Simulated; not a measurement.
# C4GeN4 (SMILES N#[C][Ge]([C]#N)([C]#N)[C]#N): what the fields show

```yaml
atoms:
  - { symbol: N, position_ang: [2.7134, -0.2123, 1.3857] }
  - { symbol: C, position_ang: [1.6927, -0.1344, 0.8617] }
  - { symbol: Ge, position_ang: [0.0100, -0.0053, -0.0018] }
  - { symbol: C, position_ang: [-0.9871, -1.5859, 0.3169] }
  - { symbol: N, position_ang: [-1.5924, -2.5444, 0.5098] }
  - { symbol: C, position_ang: [-0.9377, 1.4880, 0.6809] }
  - { symbol: N, position_ang: [-1.5126, 2.3939, 1.0948] }
  - { symbol: C, position_ang: [0.2718, 0.2114, -1.8669] }
  - { symbol: N, position_ang: [0.4306, 0.3428, -2.9983] }
```

Geometry: PBE0-D4/def2-TZVP.

Computed with RKS PBE0-D4/def2-TZVPP.

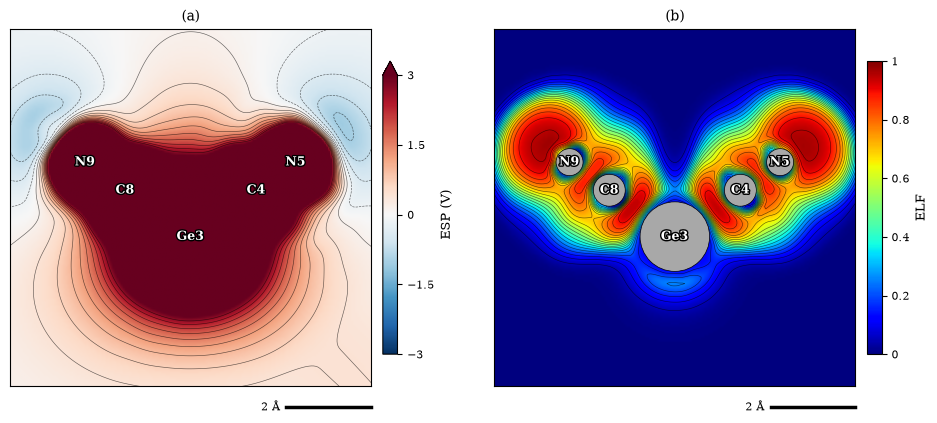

Figure 1. (a) electrostatic potential; (b) electron localisation function on the plane of atoms C4, Ge3 and C8. Grey discs cover the atomic cores in the ELF map.

Interpret the plot.

Answer. The section cuts through Ge, C and N sites. C–N (1.15 Å): the ELF peaks at about 0.85 between the atoms; a multiple bond. C–Ge (1.90 Å): the ELF peaks at about 0.95 in the valence shell of C, 0.7 Å from its nucleus, and is about 0.65 at the midpoint. The ELF also peaks beside N5 and N9, away from the bonds: lone-pair regions. In this plane, outside the dense part of the molecule, the potential is most negative (−1.1 V) near N5 and N9.

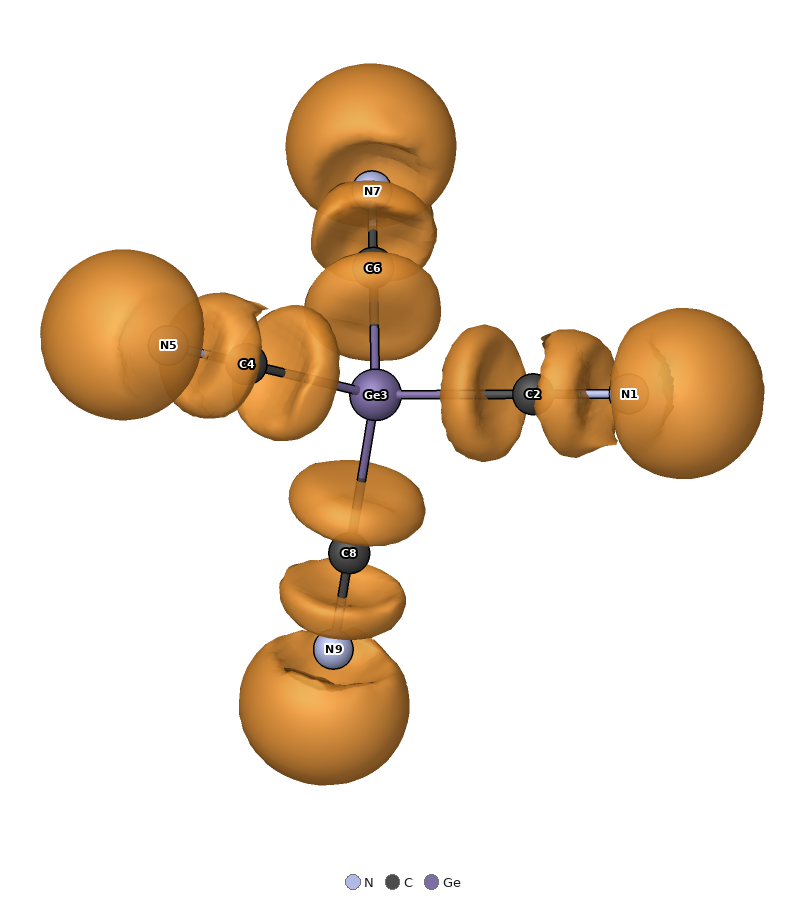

Figure 2. Isosurface of the ELF at 0.8 (orange), seen across its widest extent. Core shells and regions of very low density are left out.

Identify the bonds, lone pairs and shells in this picture.

Answer. At this value the surface marks out four regions between bonded C–N atoms (shared pairs), four lobes of the valence shell of C pointing towards Ge (polar bonds) and four lobes on N, pointing away from the bonds (lone pairs).

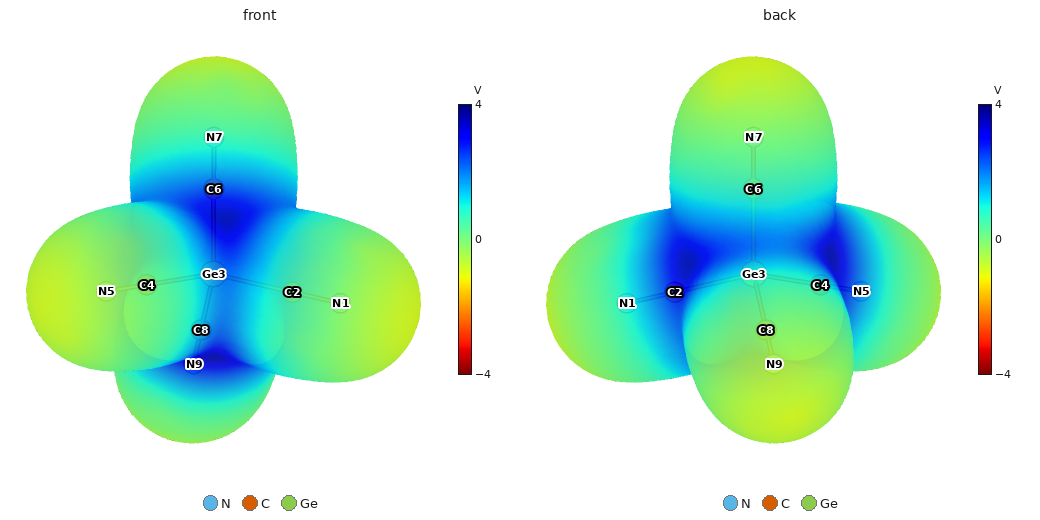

Figure 3. The electrostatic potential painted on the density surface at 0.002 e/bohr³, seen from the front and from behind; the colour scale runs from red (negative) to blue (positive).

Where is the surface potential most negative and most positive?

Answer. The most negative region (about −0.9 V) lies over N1, N5, N7 and N9, the most positive (about +3.5 V) over Ge3.

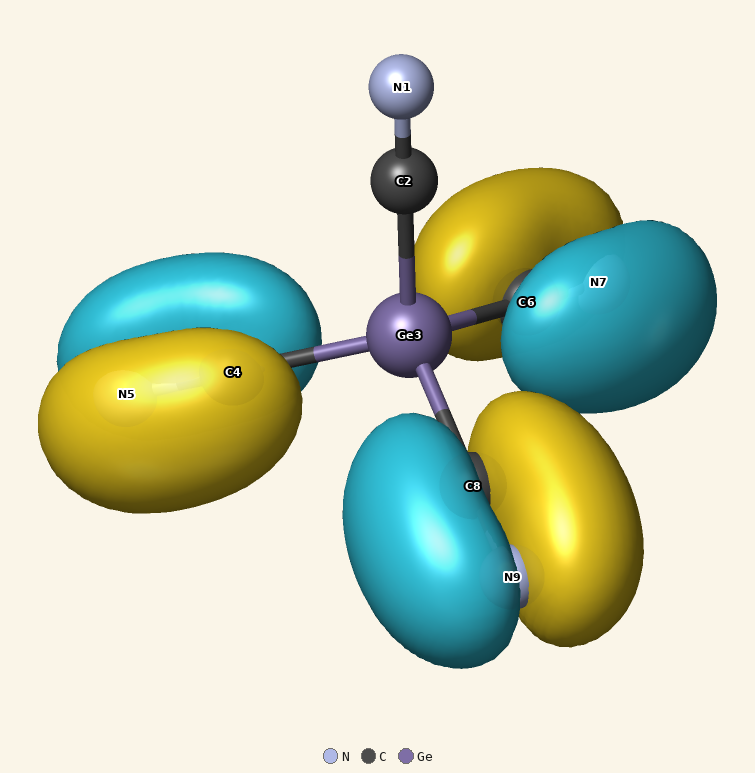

Figure 4. The HOMO at ±0.08 Å⁻³ᐟ² (yellow and cyan are the two phases), seen at an oblique angle.

What is the character of this orbital?

Answer. By Hirshfeld shares it lies mainly on N7 (about 20 %), N5 (about 20 %), N9 (about 20 %), C4 (about 15 %), C8 (about 15 %) and C6 (about 15 %). It is one of a degenerate set, so its orientation is arbitrary. Its energy is −11.38 eV.

The PBE0-D4/def2-TZVPP single point behind this (9 atoms in its input) took 3.6 s (wall time) on one NVIDIA H100 GPU, with 2 threads of AMD EPYC 7R13. The command was `dft run in.yaml --threads 2 --pin off --events-out ev --progress --plain --max-ram 22528MiB --backend cuda --devices 0, --max-vram 18GiB`. The host and GPU were shared, and the program was a development build.
